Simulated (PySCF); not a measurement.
C2H10N2Si (SMILES C[SiH](C)NN)

The calculation's input:

```
{"job": {"kind": "uv", "xc": "CAM-B3LYP", "basis": "def2-SVPD", "nstates": 8, "ntriplets": 3}, "charge": 0, "multiplicity": 1}
C     -1.886835    -0.804615    -0.398882
Si    -0.307256    -0.169241     0.425109
C     -0.094210     1.712930     0.252572
N      0.994745    -0.904018    -0.444123
N      2.372713    -0.632256    -0.202997
H     -2.758125    -0.318600     0.026218
H     -1.887244    -0.612174    -1.466712
H     -2.005915    -1.873359    -0.254818
H     -0.313275    -0.492503     1.870553
H     -0.928937     2.244062     0.699942
H      0.808961     2.060045     0.747691
H     -0.033356     2.013652    -0.789843
H      0.902040    -1.844924    -0.798800
H      2.551164     0.329422    -0.481242
H      2.581117    -0.700430     0.793420
```

Command:

```sh
OMP_NUM_THREADS=1 python probes_run.py task.json out
```

Geometry: GFN2-xTB.

Theory: CAM-B3LYP/def2-SVPD, SCF density, gas phase (PySCF 2.14.0).

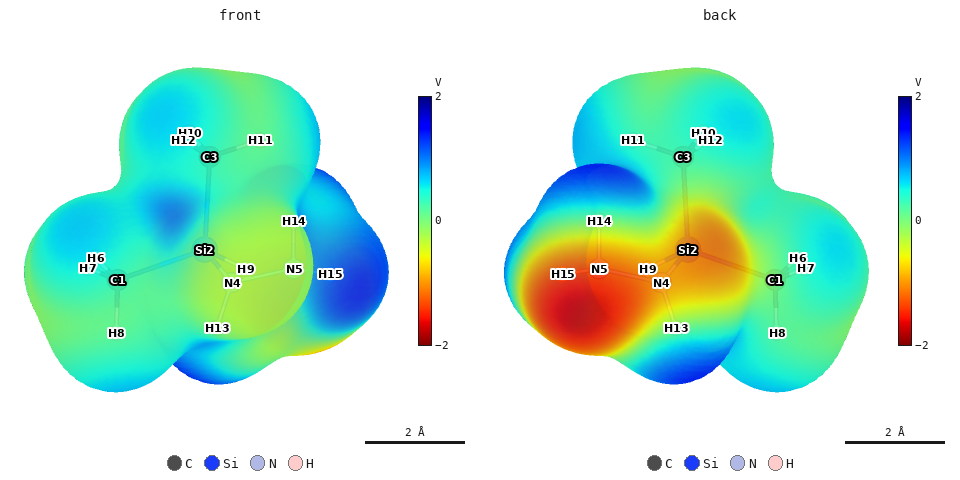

Figure 1. The molecular electrostatic potential painted on the density surface at 0.002 e/bohr³, seen from the front and from behind; the colour scale runs from red (negative) to blue (positive).

Q: Describe the electrostatic potential map.

A: The most negative region (about −1.7 V) lies over N5, the most positive (about +1.3 V) over H13, H14 and H15. N5 is a likely acceptor of a hydrogen bond.

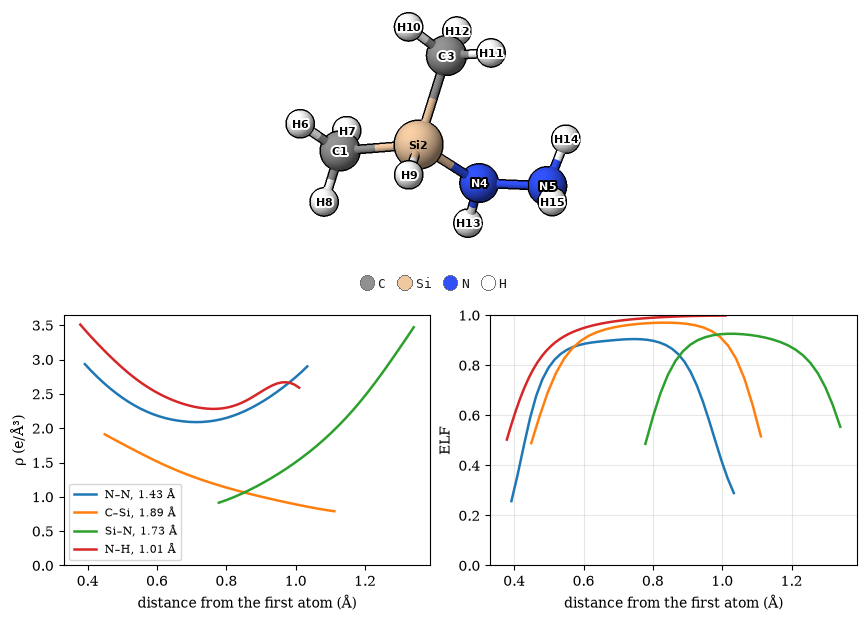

Figure 2. Electron density and electron localisation function along straight lines between neighbouring atoms. The curves leave out the atomic cores. The structure is drawn too.

Q: Compare the contacts.

A: N–N (1.43 Å): the density is about 2.1 e/Å³ at the midpoint; the ELF peaks at about 0.90 between the atoms; localised, covalent bonding.
C–Si (1.89 Å): ρ is about 0.95 e/Å³ halfway; the ELF peaks at about 1 between the atoms, as expected for localised, covalent bonding.
Si–N (1.73 Å): the density is about 1.1 e/Å³ at the midpoint; the ELF peaks at about 0.95 between the atoms; a shared but strongly polarised pair.
N–H (1.01 Å): ρ at the midpoint is about 2.9 e/Å³; the ELF climbs to about 1 towards the hydrogen, as it does in any bond to H; an ordinary covalent bond to hydrogen.

The TDDFT CAM-B3LYP/def2-SVPD run behind this (15 atoms in its input) took 34 s of wall time on one thread of Arm Neoverse V1, with a peak memory of 0.8 GiB. The host was shared with other jobs, which can slow a run.
